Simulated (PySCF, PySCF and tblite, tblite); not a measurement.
# C₆H₈N₂: telling isomers apart by computed NMR, part 2 of 4

PySCF and tblite. Atoms count from 0. The steps go on from the part before.

## 6. Shieldings, isomer A, conformer 3: PBE0/pcSseg-1

Job settings and geometry (Å):

```
{"job": {"xc": "PBE0", "basis": "pcSseg-1", "kind": "nmr", "pop": false}, "charge": 0, "multiplicity": 1}
C      1.747173    -0.401253     0.077194
C      0.580078     0.525528    -0.276498
C      0.864884     1.850889     0.233148
N      1.105973     2.881424     0.662783
C     -0.766186     0.042810     0.316334
C     -1.180137    -1.337007    -0.204210
C     -1.796522     1.000296    -0.028566
N     -2.614675     1.737674    -0.331218
H      1.630799    -1.366644    -0.408020
H      1.805152    -0.548731     1.154037
H      2.683554     0.039675    -0.258369
H      0.483816     0.598696    -1.367490
H     -0.685019     0.015875     1.410653
H     -0.499065    -2.103250     0.156267
H     -2.181993    -1.578072     0.145101
H     -1.185429    -1.348968    -1.292558
```

The program printed:

```text
coarse grid: 13600 points
cycle   1  E = -342.3332526500  dE =  1.023e+00  |g| = 6.118e-01  |ddm| = 3.624e+00
cycle   2  E = -342.0099986711  dE =  3.233e-01  |g| = 1.374e+00  |ddm| = 1.649e+00
cycle   3  E = -342.4220773584  dE = -4.121e-01  |g| = 1.323e-01  |ddm| = 1.129e+00
cycle   4  E = -342.4259757409  dE = -3.898e-03  |g| = 4.457e-02  |ddm| = 1.197e-01
cycle   5  E = -342.4264249552  dE = -4.492e-04  |g| = 1.024e-02  |ddm| = 4.687e-02
cycle   6  E = -342.4264511059  dE = -2.615e-05  |g| = 1.008e-03  |ddm| = 1.174e-02
cycle   7  E = -342.4264513198  dE = -2.140e-07  |g| = 3.041e-04  |ddm| = 1.323e-03
final grid: 132208 points
cycle   8  E = -342.4731136189  dE = -4.406e-05  |g| = 7.324e-03  |ddm| = 3.189e-02
cycle   9  E = -342.4731128902  dE =  7.287e-07  |g| = 7.592e-03  |ddm| = 1.243e-02
cycle  10  E = -342.4731270985  dE = -1.421e-05  |g| = 1.123e-03  |ddm| = 6.211e-03
cycle  11  E = -342.4731273283  dE = -2.297e-07  |g| = 5.462e-04  |ddm| = 1.278e-03
cycle  12  E = -342.4731273877  dE = -5.948e-08  |g| = 1.150e-04  |ddm| = 4.085e-04
cycle  13  E = -342.4731273906  dE = -2.866e-09  |g| = 2.953e-05  |ddm| = 1.048e-04
cycle  14  E = -342.4731273907  dE = -1.064e-10  |g| = 1.920e-05  |ddm| = 3.152e-05
converged SCF energy = -342.4731273907

GIAO shielding tensors (ppm)
atom      isotropic    diamagn.    paramagn.     s11        s22        s33       span
  0 C      168.198     245.907     -77.709    157.330    161.361    185.904     28.574
  1 C      155.573     247.371     -91.798    145.622    151.715    169.381     23.759
  2 C       61.635     261.156    -199.521    -60.079    -50.369    295.351    355.430
  3 N      -36.905     340.282    -377.187   -202.524   -195.721    287.530    490.054
  4 C      155.588     247.361     -91.774    145.643    151.734    169.387     23.744
  5 C      168.196     245.906     -77.710    157.323    161.352    185.915     28.592
  6 C       61.630     261.160    -199.530    -60.091    -50.374    295.355    355.446
  7 N      -36.893     340.282    -377.175   -202.501   -195.682    287.505    490.007
  8 H       30.380      29.804       0.577     25.121     29.534     36.486     11.365
  9 H       30.667      29.511       1.157     26.982     28.526     36.494      9.512
 10 H       30.042      28.114       1.928     25.465     27.717     36.943     11.478
 11 H       29.365      30.407      -1.042     27.045     27.557     33.494      6.449
 12 H       29.367      30.405      -1.039     27.047     27.556     33.497      6.451
 13 H       30.380      29.802       0.578     25.122     29.529     36.489     11.366
 14 H       30.041      28.112       1.929     25.464     27.718     36.942     11.478
 15 H       30.668      29.511       1.157     26.982     28.527     36.494      9.512
```

Wall time 28 s (1 thread of Arm Neoverse N1, shared host); peak memory 1 GiB.

In short: HOMO -9.54 eV, LUMO 0.17 eV; dipole 6.50 D.

## 7. Averages, isomer A: properties at PBE0/pcSseg-1

Job settings and geometry (Å):

```
{"job": {"study": "conf", "smiles": "C[C@H](C#N)[C@H](C)C#N", "search": {"seed": 1883, "n_embed": 200, "ff_keep": 30, "window": 2.5, "nmax": 7, "temps": [250, 298.15, 350], "t_ref": 298.15, "order": 0.001}, "level": {"nmr": {"xc": "PBE0", "basis": "pcSseg-1"}}, "kind": "conf"}, "charge": 0, "multiplicity": 1}
C      1.600176     0.309806     0.365069
C      0.605792    -0.751303    -0.116746
C      0.750493    -0.951557    -1.541049
N      0.852358    -1.095922    -2.670054
C     -0.871208    -0.389418     0.191239
C     -1.314484     0.930089    -0.448654
C     -1.047438    -0.325952     1.624709
N     -1.169255    -0.268093     2.759491
H      1.439308     0.513349     1.421868
H      1.487732     1.234320    -0.196188
H      2.618903    -0.047053     0.229640
H      0.834404    -1.705519     0.376749
H     -1.508121    -1.201044    -0.185834
H     -0.792769     1.774600    -0.004611
H     -1.111120     0.907962    -1.517502
H     -2.382370     1.074678    -0.299538
```

The program printed:

```text
conformer  sym    E(xTB)   E(DFT)   G(298.15 K)  weight  dipole/D
    1     C2      0.087    0.530    0.416   0.3268    5.850
    2     C2      0.000    0.000    0.000   0.6591    0.835
    3     C2      0.886    2.427    2.278   0.0141    6.502

mean shielding (ppm) by class
class atoms           250 K   298.15 K      350 K
  0 C  0,5          170.129     169.95    169.801
  1 C  1,4          157.135    157.032    156.944
  2 C  2,6           62.224     62.254     62.274
  3 N  3,7          -37.295    -37.387    -37.458
  4 H  8,9,10        30.185     30.183     30.182
  5 H  11,12         29.024      29.04     29.055
```

The search (ETKDG and KDG, MMFF94s, GFN2-xTB) embedded 200 structures, kept 3 distinct ones after the force field and 3 after xTB; 3 were carried on (window 2.5 kcal/mol at the search's own energies). Energies: PBE0/pcSseg-1 with D3(BJ).

The conformers at 298 K:

```tsv
no.	group	mirror pair	ΔE xTB	ΔE DFT	ΔG	weight (%)	μ (D)	C0–C1–C4–C5 (°)	A, B, C (GHz)
1	C2	no	0.09	0.53	0.42	32.7	5.85	-177	2.37, 1.73, 1.61
2	C2	no	0.00	0.00	0.00	65.9	0.83	59	3.79, 1.35, 1.20
3	C2	no	0.89	2.43	2.28	1.4	6.50	-61	2.50, 1.94, 1.16
```

Energies in kcal/mol. ΔG holds xTB vibrations and rotation, symmetry numbers and mirror pairs.

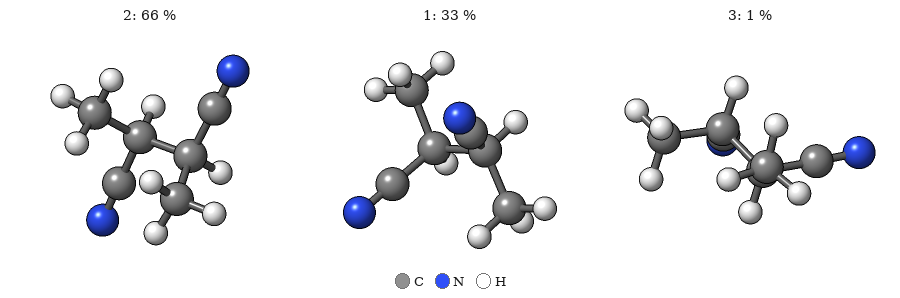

Conformers, most populated first.

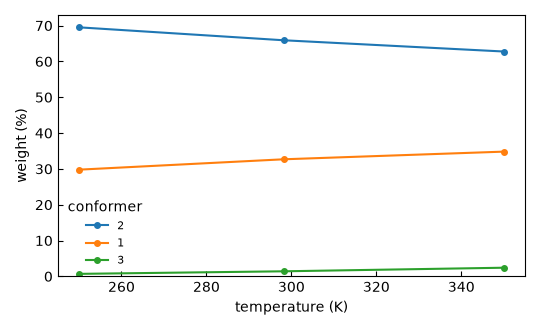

Weights against temperature.

Other ways of weighting, at the same temperature:

```tsv
scheme	2	1	3	mean μ (D)
DFT free energy	66	33	1	2.55
DFT energy, symmetry counted	70	29	1	2.34
DFT energy alone	70	29	1	2.34
xTB energy, symmetry counted	48	41	11	3.52
xTB free energy	43	45	12	3.79
lowest conformer only	100	0	0	0.83
equal weights	33	33	33	4.40
```

Shifts against references run at the same level ($^{15}$N NH3 267.7, $^{1}$H TMS 31.72, $^{13}$C TMS 186.9 ppm of shielding), by class of atoms, at 298 K:

```tsv
atoms	environment	no. 2	no. 1	no. 3	average
C2, C6	nitrile carbon	125.0	123.9	125.3	124.7
C1, C4	sp3 CH α to a nitrile	28.9	31.8	31.3	29.9
C0, C5	methyl carbon	15.2	20.5	18.7	17.0
H11, H12	hydrogen on an sp3 CH α to a nitrile	2.83	2.38	2.35	2.68
H8, H9, H10 and 3 more	hydrogen on a methyl carbon	1.50	1.61	1.35	1.53
N3, N7	nitrile nitrogen	304.1	307.2	304.6	305.1
```

Effective distances for nuclear Overhauser effects, ⟨r⁻⁶⟩^(−1/6) over all pairs of two classes (Å): H8···H11 2.82.

## 8. GFN2-xTB relaxation, isomer B, conformer 1

Job settings and geometry (Å):

```
{"job": {"xc": "GFN2-xTB", "basis": "xTB", "kind": "relax"}, "charge": 0, "multiplicity": 1}
C     -1.885600     0.499200     0.154400
C     -0.605400    -0.285800     0.381600
C     -0.830000    -1.698200     0.007100
N     -1.015600    -2.789400    -0.319200
C      0.598400     0.288200    -0.387400
C      1.888200    -0.503100    -0.161400
C      0.838900     1.697300    -0.011100
N      1.020100     2.801300     0.311500
H     -1.808400     1.524500     0.529700
H     -2.743200     0.032600     0.678700
H     -2.149200     0.543800    -0.912400
H     -0.383700    -0.262100     1.468600
H      0.373900     0.259900    -1.460300
H      2.742200    -0.034900    -0.680500
H      1.809200    -1.519400    -0.530000
H      2.142500    -0.544900     0.919500
```

The program printed:

```text
step      E/eV     max force
  0    -617.45780    2.747
  1    -617.37214    7.335
  2    -617.54595    0.755
  3    -617.55443    0.839
  4    -617.56200    1.081
  5    -617.57228    0.351
  6    -617.57420    0.071
  7    -617.57493    0.066
  8    -617.57567    0.122
  9    -617.57635    0.100
 10    -617.57692    0.059
 11    -617.57748    0.058
 12    -617.57803    0.085
 13    -617.57846    0.066
 14    -617.57876    0.052
 15    -617.57901    0.041
 16    -617.57923    0.057
 17    -617.57941    0.042
 18    -617.57953    0.031
 19    -617.57953    0.031
 20    -617.57958    0.029
 21    -617.57967    0.071
 22    -617.57975    0.024
 23    -617.57980    0.026
 24    -617.57991    0.061
 25    -617.57996    0.126
 26    -617.58008    0.038
 27    -617.58018    0.043
 28    -617.58037    0.059
 29    -617.58045    0.035
 30    -617.58055    0.026
 31    -617.58061    0.030
 32    -617.58067    0.032
 33    -617.58074    0.025
 34    -617.58081    0.026
 35    -617.58089    0.029
 36    -617.58096    0.034
 37    -617.58103    0.024
 38    -617.58109    0.024
 39    -617.58116    0.019
 40    -617.58121    0.025
 41    -617.58125    0.019
 42    -617.58128    0.018
 43    -617.58132    0.020
 44    -617.58134    0.015
 45    -617.58136    0.012
 46    -617.58138    0.009
 47    -617.58139    0.013
 48    -617.58141    0.014
 49    -617.58143    0.015
 50    -617.58146    0.015
 51    -617.58149    0.015
 52    -617.58152    0.013
 53    -617.58154    0.010
 54    -617.58154    0.006
 55    -617.58155    0.004
 56    -617.58155    0.004
 57    -617.58155    0.005
 58    -617.58155    0.003
```

The energy fell by 0.124 eV, and the atoms moved 0.05 Å (root mean square).

**GFN2-xTB relaxation, isomer B, conformer 2**

Job settings and geometry (Å):

```
{"job": {"xc": "GFN2-xTB", "basis": "xTB", "kind": "relax"}, "charge": 0, "multiplicity": 1}
C     -1.483600    -1.062900    -0.301200
C     -0.861100     0.323400    -0.113100
C     -1.011800     0.740700     1.303200
N     -1.147100     1.066800     2.400300
C      0.621700     0.339000    -0.541700
C      1.559500    -0.506500     0.309400
C      1.117400     1.733600    -0.626200
N      1.498900     2.829100    -0.698200
H     -1.047000    -1.818000     0.361300
H     -1.380900    -1.400900    -1.330500
H     -2.568400    -1.027100    -0.080900
H     -1.420800     1.019500    -0.732700
H      0.662200    -0.064300    -1.559100
H      1.624300    -0.140700     1.340400
H      2.580100    -0.470100    -0.090500
H      1.248900    -1.552700     0.348200
```

The program printed:

```text
step      E/eV     max force
  0    -617.40344    2.559
  1    -617.35116    6.513
  2    -617.48374    0.688
  3    -617.49237    0.646
  4    -617.49603    1.324
  5    -617.50733    0.449
  6    -617.51019    0.142
  7    -617.51143    0.112
  8    -617.51254    0.139
  9    -617.51386    0.158
 10    -617.51492    0.100
 11    -617.51592    0.068
 12    -617.51698    0.112
 13    -617.51809    0.116
 14    -617.51901    0.074
 15    -617.51972    0.062
 16    -617.52037    0.086
 17    -617.52091    0.089
 18    -617.52129    0.050
 19    -617.52159    0.052
 20    -617.52194    0.070
 21    -617.52235    0.094
 22    -617.52272    0.069
 23    -617.52295    0.034
 24    -617.52295    0.034
 25    -617.52302    0.059
 26    -617.52325    0.029
 27    -617.52333    0.019
 28    -617.52342    0.023
 29    -617.52350    0.060
 30    -617.52353    0.103
 31    -617.52363    0.022
 32    -617.52368    0.020
 33    -617.52373    0.034
 34    -617.52379    0.033
 35    -617.52386    0.024
 36    -617.52393    0.024
 37    -617.52399    0.020
 38    -617.52404    0.023
 39    -617.52409    0.018
 40    -617.52414    0.019
 41    -617.52418    0.019
 42    -617.52424    0.023
 43    -617.52431    0.027
 44    -617.52438    0.022
 45    -617.52445    0.022
 46    -617.52451    0.023
 47    -617.52457    0.018
 48    -617.52461    0.016
 49    -617.52464    0.011
 50    -617.52466    0.010
 51    -617.52468    0.009
 52    -617.52470    0.011
 53    -617.52472    0.010
 54    -617.52473    0.008
 55    -617.52474    0.008
 56    -617.52475    0.008
 57    -617.52477    0.010
 58    -617.52478    0.011
 59    -617.52480    0.010
 60    -617.52481    0.012
 61    -617.52483    0.010
 62    -617.52485    0.009
 63    -617.52487    0.008
 64    -617.52487    0.007
 65    -617.52488    0.005
 66    -617.52488    0.004
 67    -617.52489    0.004
 68    -617.52489    0.004
```

The energy fell by 0.121 eV, and the atoms moved 0.07 Å (root mean square).

## 9. Shieldings, isomer B, conformer 1: PBE0/pcSseg-1

Job settings and geometry (Å):

```
{"job": {"xc": "PBE0", "basis": "pcSseg-1", "kind": "nmr", "pop": false}, "charge": 0, "multiplicity": 1}
C     -1.886689     0.503806     0.148354
C     -0.599996    -0.292197     0.391992
C     -0.805230    -1.665330    -0.011122
N     -0.976512    -2.742746    -0.351342
C      0.599097     0.292966    -0.393424
C      1.886021    -0.502530    -0.149734
C      0.803811     1.666218     0.009716
N      0.974559     2.743768     0.349666
H     -1.750046     1.536474     0.462676
H     -2.710767     0.072000     0.712294
H     -2.149364     0.491774    -0.908182
H     -0.360573    -0.285487     1.463141
H      0.359482     0.286234    -1.464557
H      2.709865    -0.070523    -0.713780
H      1.749851    -1.535286    -0.463819
H      2.148893    -0.490195     0.906712
```

The program printed:

```text
coarse grid: 13600 points
cycle   1  E = -342.3415631314  dE =  1.016e+00  |g| = 5.968e-01  |ddm| = 3.637e+00
cycle   2  E = -342.0537260185  dE =  2.878e-01  |g| = 1.304e+00  |ddm| = 1.635e+00
cycle   3  E = -342.4248321385  dE = -3.711e-01  |g| = 1.347e-01  |ddm| = 1.102e+00
cycle   4  E = -342.4289144070  dE = -4.082e-03  |g| = 4.264e-02  |ddm| = 1.179e-01
cycle   5  E = -342.4293347619  dE = -4.204e-04  |g| = 7.294e-03  |ddm| = 4.215e-02
cycle   6  E = -342.4293477351  dE = -1.297e-05  |g| = 9.433e-04  |ddm| = 7.290e-03
cycle   7  E = -342.4293479301  dE = -1.950e-07  |g| = 2.374e-04  |ddm| = 1.266e-03
final grid: 132208 points
cycle   8  E = -342.4773347824  dE = -3.794e-05  |g| = 6.962e-03  |ddm| = 2.851e-02
cycle   9  E = -342.4773346092  dE =  1.732e-07  |g| = 7.081e-03  |ddm| = 1.203e-02
cycle  10  E = -342.4773470476  dE = -1.244e-05  |g| = 7.847e-04  |ddm| = 5.785e-03
cycle  11  E = -342.4773471435  dE = -9.587e-08  |g| = 4.644e-04  |ddm| = 9.588e-04
cycle  12  E = -342.4773471867  dE = -4.326e-08  |g| = 1.011e-04  |ddm| = 3.485e-04
cycle  13  E = -342.4773471889  dE = -2.218e-09  |g| = 2.139e-05  |ddm| = 7.488e-05
cycle  14  E = -342.4773471890  dE = -5.571e-11  |g| = 1.425e-05  |ddm| = 2.256e-05
converged SCF energy = -342.4773471890

GIAO shielding tensors (ppm)
atom      isotropic    diamagn.    paramagn.     s11        s22        s33       span
  0 C      166.239     245.855     -79.616    153.602    158.463    186.652     33.050
  1 C      155.393     248.235     -92.842    144.050    153.047    169.082     25.032
  2 C       61.839     261.545    -199.707    -58.053    -51.679    295.248    353.301
  3 N      -37.374     340.565    -377.939   -206.154   -193.987    288.020    494.174
  4 C      155.380     248.233     -92.854    144.025    153.043    169.071     25.045
  5 C      166.263     245.851     -79.588    153.640    158.479    186.670     33.030
  6 C       61.844     261.550    -199.706    -58.049    -51.665    295.246    353.295
  7 N      -37.363     340.565    -377.928   -206.124   -193.972    288.008    494.132
  8 H       29.774      29.719       0.055     24.599     29.142     35.581     10.983
  9 H       30.041      28.082       1.959     25.531     27.503     37.088     11.556
 10 H       30.428      29.337       1.091     26.936     28.245     36.102      9.166
 11 H       29.396      30.900      -1.504     27.251     27.338     33.599      6.348
 12 H       29.395      30.897      -1.503     27.250     27.338     33.596      6.346
 13 H       30.042      28.082       1.960     25.532     27.504     37.090     11.558
 14 H       29.777      29.719       0.058     24.603     29.141     35.587     10.984
 15 H       30.429      29.339       1.090     26.936     28.246     36.105      9.169
```

Wall time 29 s (1 thread of Arm Neoverse N1, shared host); peak memory 1.1 GiB.

Key values: HOMO -9.58 eV, LUMO 0.05 eV; dipole 0.00 D.

[end of part 2 of 4]
